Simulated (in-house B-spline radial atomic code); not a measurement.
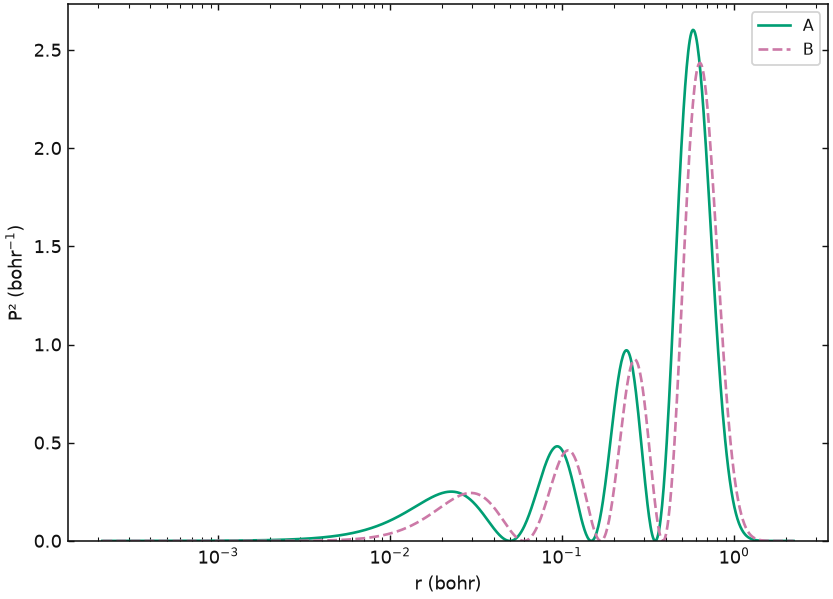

System: Am³³⁺ (Z = 95, 62 electrons), configuration [Kr] 4d9 4f14 5s2 5p1 (4d3/2: 3, 4d5/2: 6, 5p1/2: 0.3333, 5p3/2: 0.6667). Computed with an in-house B-spline radial code: Dirac-Hartree-Fock, average of configuration, Fermi nucleus, basis-set limit.

The plot shows the radial probability densities P² (large components) of 5p3/2 and 5p1/2.

> Which curve belongs to which orbital?

A is 5p1/2; B is 5p3/2. 5p1/2: outer maximum at 0.579 bohr, ⟨r⟩ = 0.585 bohr, 3 nodes, eigenvalue −1168 eV; 5p3/2: outer maximum at 0.632 bohr, ⟨r⟩ = 0.635 bohr, 3 nodes, eigenvalue −1077 eV.

Time and hardware: the run behind this took 1.5 s of wall time on one thread (processor not recorded).
